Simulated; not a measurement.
## Run report: CH$_{4}$AlNS, molecular dynamics (part 1 of 4)

The run: molecular dynamics of CH$_{4}$AlNS. Method and program: UKS PBE0/def2-SVP.

It belongs to a series of runs on one base structure; here: dynamics from the highest image of the converged band. Figures and captions count atoms from 1; the log counts them from 0 in places.

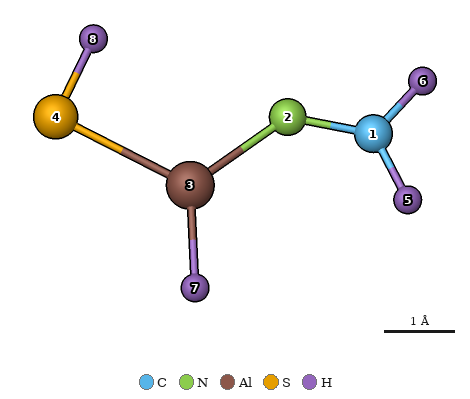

*The input geometry (ball-and-stick view, seen at a tilt; atoms are numbered from 1 in the order of the input). Sticks mark near contacts.*

Bond lengths as drawn: Al–H 1.58 Å, Al–N 1.81 Å, Al–S 2.18 Å, C–H 1.11 to 1.12 Å, C–N 1.26 Å and H–S 1.35 Å.

**Summary**

| quantity | value |
| --- | --- |
| outcome | finished |
| mean temperature over the second half | 50 K |
| trajectory | 200 steps, 100 fs |
| ensemble | nve |
| temperature in the input | 100.0 K |
| time step | 0.5 fs |
| potential energy (last step) | −20007.7829 eV |
| mean-field energy (last step) | −20007.7829 eV |
| largest force (length of the vector) (last step) | 1.467 eV/Å |
| hardware | 2 threads of AMD EPYC (Zen 5), 16 GiB of memory available, shared host |
| wall time | 3 min (CPU time 5.7 min) |
| peak memory | 0.24 GiB |

So short a trajectory is not equilibrated.

**The input**
```yaml
crystal:
  periodic: [false, false, false]
  atoms:
    - { symbol: C, position_ang: [-0.450985, 1.695647, 0.07644] }
    - { symbol: "N", position_ang: [-0.281251, 0.480748, 0.364714] }
    - { symbol: Al, position_ang: [0.477986, -0.898824, -0.533309] }
    - { symbol: S, position_ang: [0.465305, -2.805307, 0.516105] }
    - { symbol: H, position_ang: [-0.129718, 2.180879, -0.874701] }
    - { symbol: H, position_ang: [-0.953677, 2.390156, 0.783481] }
    - { symbol: H, position_ang: [1.128638, -0.829767, -1.976263] }
    - { symbol: H, position_ang: [-0.164097, -2.27053, 1.587634] }
magnetization:
  spin_polarized: true
basis:
  gaussian: { orbitals: def2-SVP }
hamiltonian:
  xc: pbe0
md:
  timestep: 0.5
  n_steps: 200
  ensemble: nve
  temperature: 100.0
  initial_velocities: maxwell_boltzmann
  seed: 7405
```

Run as:
```bash
dft run input.yaml --threads 2 --pin off --max-ram 3072MiB --backend cpu --events-out ev --progress --plain --runs-dir out
```

**Output**
```
Engine: dft, x86_64-unknown-linux-gnu
Functional definition: PBE0
  parameter a = 0.25
  parameter kappa = 0.804
  parameter beta = 0.06672455060314922
  exchange = (1 - a)*pbe_x(kappa = kappa, mu = beta*pi^2/3) + a*exact_x
  correlation = pbe_c(beta = beta)
889 factors; integrals over basis functions are off by at most 4.8e-4 eV
mean field evaluation 1: about -20003.1067 eV, gradient 3.2e1 eV
mean field evaluation 2: about -19996.0568 eV, gradient 4.9e1 eV
mean field evaluation 4: about -20007.7523 eV, gradient 2.9e0 eV
mean field evaluation 8: about -20007.8160 eV, gradient 1.4e-1 eV
mean field evaluation 16: about -20007.8161 eV, gradient 6.2e-5 eV
mean field -20007.81611127 eV, -735.2736803043 hartree, gradient 6.2e-5 eV, S^2 0.000000; 0 other end points of the search recorded, 0 dependent functions left out
the calculation of the forces begins
reference -20007.81613773 eV, -735.2736812768 hartree; 23, 23 occupied and 61, 61 virtual orbitals, 889 factors
md step     0: t =     0.00 fs  T =   100.0 K  F+E_penalty+E_count = -20007.81611127 eV  E_kin = 0.077556 eV  conserved = -20007.73855527 eV  (30 SCF iters)
these checks for a lower state are left out or cut short: starts, cluster_reference, orbital_swaps, neighbouring_geometries, increment
889 factors; integrals over basis functions are off by at most 4.7e-4 eV
mean field -20007.81454214 eV, -735.2736226398 hartree, gradient 1.8e-5 eV, S^2 0.000000; 0 other end points of the search recorded, 0 dependent functions left out
the calculation of the forces begins
reference -20007.81456861 eV, -735.2736236127 hartree; 23, 23 occupied and 61, 61 virtual orbitals, 889 factors
md step     1: t =     0.50 fs  T =    98.0 K  F+E_penalty+E_count = -20007.81454214 eV  E_kin = 0.076002 eV  conserved = -20007.73854003 eV  (29 SCF iters)
[... from here on the SCF iterations and repeated set-up lines of each step are left out, up to the last step ...]
md step     2: t =     1.00 fs  T =    92.2 K  F+E_penalty+E_count = -20007.81003462 eV  E_kin = 0.071532 eV  conserved = -20007.73850308 eV  (30 SCF iters)
md step     3: t =     1.50 fs  T =    83.4 K  F+E_penalty+E_count = -20007.80316265 eV  E_kin = 0.064713 eV  conserved = -20007.73844972 eV  (30 SCF iters)
md step     4: t =     2.00 fs  T =    72.7 K  F+E_penalty+E_count = -20007.79476154 eV  E_kin = 0.056374 eV  conserved = -20007.73838764 eV  (30 SCF iters)
md step     5: t =     2.50 fs  T =    61.2 K  F+E_penalty+E_count = -20007.78581098 eV  E_kin = 0.047487 eV  conserved = -20007.73832428 eV  (30 SCF iters)
md step     6: t =     3.00 fs  T =    50.3 K  F+E_penalty+E_count = -20007.77730792 eV  E_kin = 0.039040 eV  conserved = -20007.73826815 eV  (30 SCF iters)
md step     7: t =     3.50 fs  T =    41.1 K  F+E_penalty+E_count = -20007.77013958 eV  E_kin = 0.031914 eV  conserved = -20007.73822551 eV  (30 SCF iters)
md step     8: t =     4.00 fs  T =    34.5 K  F+E_penalty+E_count = -20007.76498148 eV  E_kin = 0.026781 eV  conserved = -20007.73820058 eV  (30 SCF iters)
md step     9: t =     4.50 fs  T =    31.0 K  F+E_penalty+E_count = -20007.76222961 eV  E_kin = 0.024035 eV  conserved = -20007.73819491 eV  (30 SCF iters)
md step    10: t =     5.00 fs  T =    30.6 K  F+E_penalty+E_count = -20007.76197536 eV  E_kin = 0.023768 eV  conserved = -20007.73820737 eV  (29 SCF iters)
md step    11: t =     5.50 fs  T =    33.3 K  F+E_penalty+E_count = -20007.76402239 eV  E_kin = 0.025788 eV  conserved = -20007.73823469 eV  (29 SCF iters)
md step    12: t =     6.00 fs  T =    38.2 K  F+E_penalty+E_count = -20007.76793746 eV  E_kin = 0.029665 eV  conserved = -20007.73827233 eV  (30 SCF iters)
md step    13: t =     6.50 fs  T =    44.9 K  F+E_penalty+E_count = -20007.77312179 eV  E_kin = 0.034807 eV  conserved = -20007.73831518 eV  (30 SCF iters)
md step    14: t =     7.00 fs  T =    52.3 K  F+E_penalty+E_count = -20007.77888974 eV  E_kin = 0.040530 eV  conserved = -20007.73835943 eV  (31 SCF iters)
md step    15: t =     7.50 fs  T =    59.5 K  F+E_penalty+E_count = -20007.78453842 eV  E_kin = 0.046138 eV  conserved = -20007.73840086 eV  (29 SCF iters)
md step    16: t =     8.00 fs  T =    65.7 K  F+E_penalty+E_count = -20007.78940858 eV  E_kin = 0.050972 eV  conserved = -20007.73843678 eV  (30 SCF iters)
md step    17: t =     8.50 fs  T =    70.2 K  F+E_penalty+E_count = -20007.79292994 eV  E_kin = 0.054465 eV  conserved = -20007.73846504 eV  (29 SCF iters)
md step    18: t =     9.00 fs  T =    72.4 K  F+E_penalty+E_count = -20007.79465804 eV  E_kin = 0.056174 eV  conserved = -20007.73848364 eV  (29 SCF iters)
md step    19: t =     9.50 fs  T =    72.0 K  F+E_penalty+E_count = -20007.79430731 eV  E_kin = 0.055817 eV  conserved = -20007.73849058 eV  (30 SCF iters)
md step    20: t =    10.00 fs  T =    68.7 K  F+E_penalty+E_count = -20007.79178233 eV  E_kin = 0.053298 eV  conserved = -20007.73848411 eV  (30 SCF iters)
md step    21: t =    10.50 fs  T =    62.8 K  F+E_penalty+E_count = -20007.78720471 eV  E_kin = 0.048741 eV  conserved = -20007.73846333 eV  (29 SCF iters)
md step    22: t =    11.00 fs  T =    54.8 K  F+E_penalty+E_count = -20007.78092653 eV  E_kin = 0.042498 eV  conserved = -20007.73842832 eV  (29 SCF iters)
md step    23: t =    11.50 fs  T =    45.3 K  F+E_penalty+E_count = -20007.77352237 eV  E_kin = 0.035141 eV  conserved = -20007.73838168 eV  (29 SCF iters)
md step    24: t =    12.00 fs  T =    35.4 K  F+E_penalty+E_count = -20007.76574719 eV  E_kin = 0.027419 eV  conserved = -20007.73832805 eV  (29 SCF iters)
md step    25: t =    12.50 fs  T =    26.0 K  F+E_penalty+E_count = -20007.75846024 eV  E_kin = 0.020186 eV  conserved = -20007.73827464 eV  (29 SCF iters)
md step    26: t =    13.00 fs  T =    18.4 K  F+E_penalty+E_count = -20007.75251624 eV  E_kin = 0.014287 eV  conserved = -20007.73822878 eV  (29 SCF iters)
md step    27: t =    13.50 fs  T =    13.5 K  F+E_penalty+E_count = -20007.74864418 eV  E_kin = 0.010446 eV  conserved = -20007.73819811 eV  (29 SCF iters)
md step    28: t =    14.00 fs  T =    11.8 K  F+E_penalty+E_count = -20007.74732975 eV  E_kin = 0.009141 eV  conserved = -20007.73818826 eV  (28 SCF iters)
md step    29: t =    14.50 fs  T =    13.6 K  F+E_penalty+E_count = -20007.74872840 eV  E_kin = 0.010527 eV  conserved = -20007.73820173 eV  (25 SCF iters)
md step    30: t =    15.00 fs  T =    18.6 K  F+E_penalty+E_count = -20007.75262791 eV  E_kin = 0.014391 eV  conserved = -20007.73823723 eV  (28 SCF iters)
md step    31: t =    15.50 fs  T =    26.0 K  F+E_penalty+E_count = -20007.75847026 eV  E_kin = 0.020181 eV  conserved = -20007.73828924 eV  (29 SCF iters)
md step    32: t =    16.00 fs  T =    34.9 K  F+E_penalty+E_count = -20007.76543332 eV  E_kin = 0.027083 eV  conserved = -20007.73834999 eV  (28 SCF iters)
md step    33: t =    16.50 fs  T =    44.0 K  F+E_penalty+E_count = -20007.77255529 eV  E_kin = 0.034145 eV  conserved = -20007.73840995 eV  (30 SCF iters)
md step    34: t =    17.00 fs  T =    52.1 K  F+E_penalty+E_count = -20007.77888241 eV  E_kin = 0.040422 eV  conserved = -20007.73846040 eV  (29 SCF iters)
md step    35: t =    17.50 fs  T =    58.2 K  F+E_penalty+E_count = -20007.78360998 eV  E_kin = 0.045116 eV  conserved = -20007.73849405 eV  (30 SCF iters)
md step    36: t =    18.00 fs  T =    61.5 K  F+E_penalty+E_count = -20007.78619577 eV  E_kin = 0.047689 eV  conserved = -20007.73850674 eV  (29 SCF iters)
md step    37: t =    18.50 fs  T =    61.8 K  F+E_penalty+E_count = -20007.78642577 eV  E_kin = 0.047928 eV  conserved = -20007.73849758 eV  (30 SCF iters)
md step    38: t =    19.00 fs  T =    59.3 K  F+E_penalty+E_count = -20007.78442663 eV  E_kin = 0.045957 eV  conserved = -20007.73846994 eV  (29 SCF iters)
md step    39: t =    19.50 fs  T =    54.4 K  F+E_penalty+E_count = -20007.78062252 eV  E_kin = 0.042194 eV  conserved = -20007.73842847 eV  (30 SCF iters)
md step    40: t =    20.00 fs  T =    48.1 K  F+E_penalty+E_count = -20007.77565507 eV  E_kin = 0.037275 eV  conserved = -20007.73838021 eV  (29 SCF iters)
md step    41: t =    20.50 fs  T =    41.2 K  F+E_penalty+E_count = -20007.77027594 eV  E_kin = 0.031944 eV  conserved = -20007.73833225 eV  (33 SCF iters)
md step    42: t =    21.00 fs  T =    34.7 K  F+E_penalty+E_count = -20007.76523545 eV  E_kin = 0.026945 eV  conserved = -20007.73829058 eV  (29 SCF iters)
md step    43: t =    21.50 fs  T =    29.6 K  F+E_penalty+E_count = -20007.76118537 eV  E_kin = 0.022925 eV  conserved = -20007.73826011 eV  (28 SCF iters)
md step    44: t =    22.00 fs  T =    26.3 K  F+E_penalty+E_count = -20007.75860628 eV  E_kin = 0.020363 eV  conserved = -20007.73824294 eV  (29 SCF iters)
md step    45: t =    22.50 fs  T =    25.2 K  F+E_penalty+E_count = -20007.75777070 eV  E_kin = 0.019531 eV  conserved = -20007.73823929 eV  (30 SCF iters)
md step    46: t =    23.00 fs  T =    26.4 K  F+E_penalty+E_count = -20007.75873830 eV  E_kin = 0.020491 eV  conserved = -20007.73824758 eV  (30 SCF iters)
md step    47: t =    23.50 fs  T =    29.8 K  F+E_penalty+E_count = -20007.76137820 eV  E_kin = 0.023113 eV  conserved = -20007.73826507 eV  (29 SCF iters)
md step    48: t =    24.00 fs  T =    35.0 K  F+E_penalty+E_count = -20007.76540893 eV  E_kin = 0.027120 eV  conserved = -20007.73828927 eV  (29 SCF iters)
md step    49: t =    24.50 fs  T =    41.4 K  F+E_penalty+E_count = -20007.77044298 eV  E_kin = 0.032126 eV  conserved = -20007.73831728 eV  (29 SCF iters)
md step    50: t =    25.00 fs  T =    48.6 K  F+E_penalty+E_count = -20007.77603148 eV  E_kin = 0.037685 eV  conserved = -20007.73834662 eV  (29 SCF iters)
md step    51: t =    25.50 fs  T =    55.9 K  F+E_penalty+E_count = -20007.78170272 eV  E_kin = 0.043327 eV  conserved = -20007.73837548 eV  (29 SCF iters)
md step    52: t =    26.00 fs  T =    62.7 K  F+E_penalty+E_count = -20007.78699391 eV  E_kin = 0.048592 eV  conserved = -20007.73840221 eV  (29 SCF iters)
md step    53: t =    26.50 fs  T =    68.4 K  F+E_penalty+E_count = -20007.79147926 eV  E_kin = 0.053054 eV  conserved = -20007.73842520 eV  (29 SCF iters)
md step    54: t =    27.00 fs  T =    72.7 K  F+E_penalty+E_count = -20007.79479698 eV  E_kin = 0.056354 eV  conserved = -20007.73844276 eV  (29 SCF iters)
md step    55: t =    27.50 fs  T =    75.1 K  F+E_penalty+E_count = -20007.79667673 eV  E_kin = 0.058224 eV  conserved = -20007.73845314 eV  (29 SCF iters)
md step    56: t =    28.00 fs  T =    75.4 K  F+E_penalty+E_count = -20007.79696749 eV  E_kin = 0.058513 eV  conserved = -20007.73845494 eV  (29 SCF iters)
md step    57: t =    28.50 fs  T =    73.8 K  F+E_penalty+E_count = -20007.79566108 eV  E_kin = 0.057214 eV  conserved = -20007.73844660 eV  (29 SCF iters)
md step    58: t =    29.00 fs  T =    70.2 K  F+E_penalty+E_count = -20007.79290976 eV  E_kin = 0.054481 eV  conserved = -20007.73842828 eV  (28 SCF iters)
md step    59: t =    29.50 fs  T =    65.3 K  F+E_penalty+E_count = -20007.78902619 eV  E_kin = 0.050626 eV  conserved = -20007.73840063 eV  (29 SCF iters)
md step    60: t =    30.00 fs  T =    59.4 K  F+E_penalty+E_count = -20007.78446665 eV  E_kin = 0.046100 eV  conserved = -20007.73836627 eV  (28 SCF iters)
md step    61: t =    30.50 fs  T =    53.5 K  F+E_penalty+E_count = -20007.77978974 eV  E_kin = 0.041461 eV  conserved = -20007.73832906 eV  (28 SCF iters)
md step    62: t =    31.00 fs  T =    48.1 K  F+E_penalty+E_count = -20007.77559471 eV  E_kin = 0.037301 eV  conserved = -20007.73829410 eV  (28 SCF iters)
md step    63: t =    31.50 fs  T =    44.1 K  F+E_penalty+E_count = -20007.77244287 eV  E_kin = 0.034177 eV  conserved = -20007.73826631 eV  (29 SCF iters)
md step    64: t =    32.00 fs  T =    41.9 K  F+E_penalty+E_count = -20007.77077600 eV  E_kin = 0.032525 eV  conserved = -20007.73825071 eV  (32 SCF iters)
md step    65: t =    32.50 fs  T =    42.0 K  F+E_penalty+E_count = -20007.77084140 eV  E_kin = 0.032591 eV  conserved = -20007.73825054 eV  (27 SCF iters)
md step    66: t =    33.00 fs  T =    44.3 K  F+E_penalty+E_count = -20007.77264215 eV  E_kin = 0.034375 eV  conserved = -20007.73826674 eV  (27 SCF iters)
md step    67: t =    33.50 fs  T =    48.5 K  F+E_penalty+E_count = -20007.77592357 eV  E_kin = 0.037626 eV  conserved = -20007.73829745 eV  (27 SCF iters)
md step    68: t =    34.00 fs  T =    54.0 K  F+E_penalty+E_count = -20007.78020292 eV  E_kin = 0.041865 eV  conserved = -20007.73833816 eV  (28 SCF iters)
md step    69: t =    34.50 fs  T =    59.9 K  F+E_penalty+E_count = -20007.78483983 eV  E_kin = 0.046457 eV  conserved = -20007.73838241 eV  (28 SCF iters)
md step    70: t =    35.00 fs  T =    65.4 K  F+E_penalty+E_count = -20007.78913649 eV  E_kin = 0.050713 eV  conserved = -20007.73842311 eV  (28 SCF iters)
md step    71: t =    35.50 fs  T =    69.6 K  F+E_penalty+E_count = -20007.79244801 eV  E_kin = 0.053994 eV  conserved = -20007.73845361 eV  (29 SCF iters)
md step    72: t =    36.00 fs  T =    72.0 K  F+E_penalty+E_count = -20007.79428333 eV  E_kin = 0.055813 eV  conserved = -20007.73847004 eV  (29 SCF iters)
md step    73: t =    36.50 fs  T =    72.1 K  F+E_penalty+E_count = -20007.79437331 eV  E_kin = 0.055903 eV  conserved = -20007.73847044 eV  (30 SCF iters)
md step    74: t =    37.00 fs  T =    69.9 K  F+E_penalty+E_count = -20007.79269925 eV  E_kin = 0.054244 eV  conserved = -20007.73845563 eV  (29 SCF iters)
md step    75: t =    37.50 fs  T =    65.8 K  F+E_penalty+E_count = -20007.78947716 eV  E_kin = 0.051048 eV  conserved = -20007.73842917 eV  (30 SCF iters)
md step    76: t =    38.00 fs  T =    60.2 K  F+E_penalty+E_count = -20007.78510512 eV  E_kin = 0.046709 eV  conserved = -20007.73839620 eV  (30 SCF iters)
md step    77: t =    38.50 fs  T =    53.8 K  F+E_penalty+E_count = -20007.78008836 eV  E_kin = 0.041727 eV  conserved = -20007.73836165 eV  (30 SCF iters)
md step    78: t =    39.00 fs  T =    47.2 K  F+E_penalty+E_count = -20007.77496097 eV  E_kin = 0.036631 eV  conserved = -20007.73832993 eV  (29 SCF iters)
md step    79: t =    39.50 fs  T =    41.1 K  F+E_penalty+E_count = -20007.77021652 eV  E_kin = 0.031912 eV  conserved = -20007.73830413 eV  (29 SCF iters)
md step    80: t =    40.00 fs  T =    36.1 K  F+E_penalty+E_count = -20007.76625831 eV  E_kin = 0.027972 eV  conserved = -20007.73828595 eV  (29 SCF iters)
md step    81: t =    40.50 fs  T =    32.4 K  F+E_penalty+E_count = -20007.76337109 eV  E_kin = 0.025096 eV  conserved = -20007.73827558 eV  (29 SCF iters)
md step    82: t =    41.00 fs  T =    30.2 K  F+E_penalty+E_count = -20007.76171359 eV  E_kin = 0.023441 eV  conserved = -20007.73827301 eV  (30 SCF iters)
md step    83: t =    41.50 fs  T =    29.7 K  F+E_penalty+E_count = -20007.76132271 eV  E_kin = 0.023046 eV  conserved = -20007.73827721 eV  (30 SCF iters)
md step    84: t =    42.00 fs  T =    30.7 K  F+E_penalty+E_count = -20007.76212761 eV  E_kin = 0.023841 eV  conserved = -20007.73828694 eV  (29 SCF iters)
md step    85: t =    42.50 fs  T =    33.1 K  F+E_penalty+E_count = -20007.76396683 eV  E_kin = 0.025666 eV  conserved = -20007.73830121 eV  (29 SCF iters)
md step    86: t =    43.00 fs  T =    36.5 K  F+E_penalty+E_count = -20007.76660601 eV  E_kin = 0.028287 eV  conserved = -20007.73831892 eV  (30 SCF iters)
md step    87: t =    43.50 fs  T =    40.5 K  F+E_penalty+E_count = -20007.76975664 eV  E_kin = 0.031418 eV  conserved = -20007.73833891 eV  (34 SCF iters)
md step    88: t =    44.00 fs  T =    44.8 K  F+E_penalty+E_count = -20007.77309561 eV  E_kin = 0.034736 eV  conserved = -20007.73835965 eV  (30 SCF iters)
md step    89: t =    44.50 fs  T =    48.9 K  F+E_penalty+E_count = -20007.77628768 eV  E_kin = 0.037908 eV  conserved = -20007.73838017 eV  (30 SCF iters)
md step    90: t =    45.00 fs  T =    52.4 K  F+E_penalty+E_count = -20007.77900778 eV  E_kin = 0.040609 eV  conserved = -20007.73839869 eV  (30 SCF iters)
md step    91: t =    45.50 fs  T =    54.9 K  F+E_penalty+E_count = -20007.78096718 eV  E_kin = 0.042554 eV  conserved = -20007.73841353 eV  (29 SCF iters)
md step    92: t =    46.00 fs  T =    56.1 K  F+E_penalty+E_count = -20007.78193972 eV  E_kin = 0.043517 eV  conserved = -20007.73842306 eV  (29 SCF iters)
md step    93: t =    46.50 fs  T =    55.9 K  F+E_penalty+E_count = -20007.78178729 eV  E_kin = 0.043362 eV  conserved = -20007.73842577 eV  (30 SCF iters)
md step    94: t =    47.00 fs  T =    54.2 K  F+E_penalty+E_count = -20007.78048211 eV  E_kin = 0.042061 eV  conserved = -20007.73842063 eV  (29 SCF iters)
md step    95: t =    47.50 fs  T =    51.2 K  F+E_penalty+E_count = -20007.77812195 eV  E_kin = 0.039714 eV  conserved = -20007.73840748 eV  (30 SCF iters)
md step    96: t =    48.00 fs  T =    47.1 K  F+E_penalty+E_count = -20007.77493264 eV  E_kin = 0.036546 eV  conserved = -20007.73838673 eV  (28 SCF iters)
md step    97: t =    48.50 fs  T =    42.4 K  F+E_penalty+E_count = -20007.77125639 eV  E_kin = 0.032896 eV  conserved = -20007.73836044 eV  (28 SCF iters)
md step    98: t =    49.00 fs  T =    37.6 K  F+E_penalty+E_count = -20007.76752002 eV  E_kin = 0.029188 eV  conserved = -20007.73833166 eV  (30 SCF iters)
md step    99: t =    49.50 fs  T =    33.4 K  F+E_penalty+E_count = -20007.76418762 eV  E_kin = 0.025883 eV  conserved = -20007.73830454 eV  (29 SCF iters)
md step   100: t =    50.00 fs  T =    30.2 K  F+E_penalty+E_count = -20007.76169975 eV  E_kin = 0.023417 eV  conserved = -20007.73828226 eV  (28 SCF iters)
md step   101: t =    50.50 fs  T =    28.6 K  F+E_penalty+E_count = -20007.76041477 eV  E_kin = 0.022146 eV  conserved = -20007.73826851 eV  (29 SCF iters)
md step   102: t =    51.00 fs  T =    28.7 K  F+E_penalty+E_count = -20007.76055599 eV  E_kin = 0.022291 eV  conserved = -20007.73826533 eV  (29 SCF iters)
```
